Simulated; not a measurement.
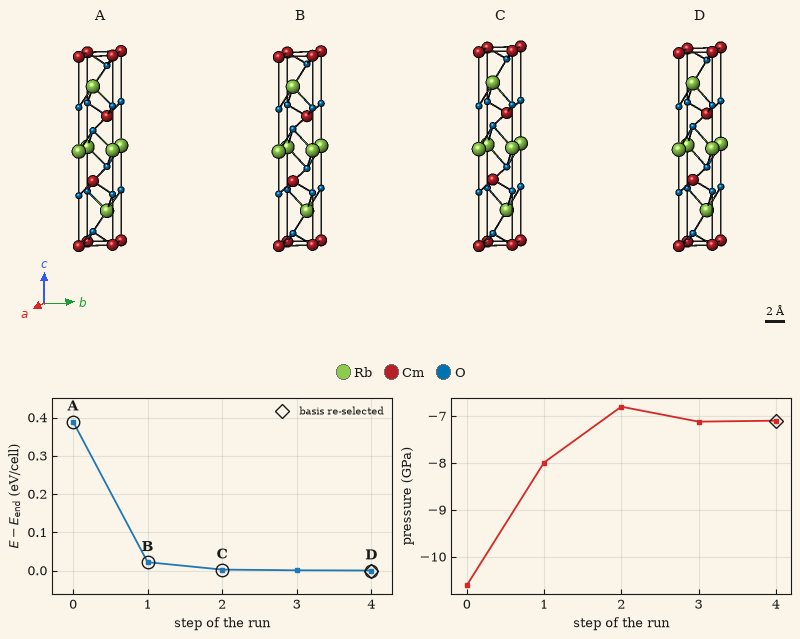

Frames of a relaxation of a crystal of RbCmO2 (built on the NaFeO2 type) (coarse preliminary run), marked on the history of the run. The picture is a ball-and-stick view of the conventional cell (3 times the calculation's cell), seen slightly off an axis. Lengths and directions refer to the drawn axes.

Computed with an electronic-structure code, DFT PBE+U, scalar-relativistic, plane waves, PAW. Settings: plane-wave cutoff 420 eV; k-point mesh 6 × 6 × 6; occupations gaussian; smearing width 0.05 eV; U Cm 4.0 eV; collinear spin; cell relaxed at fixed volume; force threshold 0.04 eV/Å; at most 40 steps.

Describe the path.

Answer. The energy falls by 0.389 eV per cell of the calculation in 3 accepted moves (4 points after the start). Largest force component: 1.7 eV/Å at the start, 0.0031 eV/Å at the end. The pressure goes from −10.61 to −7.10 GPa. At 1 point the geometry stayed and the basis and grid were re-selected for the new cell (energy shift of 0.6 meV per cell of the calculation at most each time). The largest moves relative to the cell, 0.23 Å, are those of O atoms. Cm and Rb stay in place. The drawn cell changes at constant volume: a = b 3.829 → 3.792 Å (−1.0 %), c 20.850 → 21.252 Å (+1.9 %). Among the contacts that change: O–Rb 3.039 → 3.214 Å, Cm–O 2.611 → 2.491 Å. Among the angles between lasting bonds that change: Rb–O–Cm 168.8° → 161.4°, Rb–O–Rb 78.1° → 72.3°, O–Rb–O 101.9° → 107.7°. The space group stays R-3m (No. 166). The run may lie on a higher electronic state than the lowest, so the end point isn't shown to be the ground-state structure. The run took 22 s on 2 threads of Arm Neoverse V2, with other jobs on the host, peak memory 0.54 GiB. From step 0 to 1: O atoms move most (0.19 Å), energy −0.368 eV per cell of the calculation. From step 1 to 2: O atoms move most (0.04 Å), energy −19.4 meV per cell of the calculation. From step 2 to 4: energy −2.3 meV per cell of the calculation.
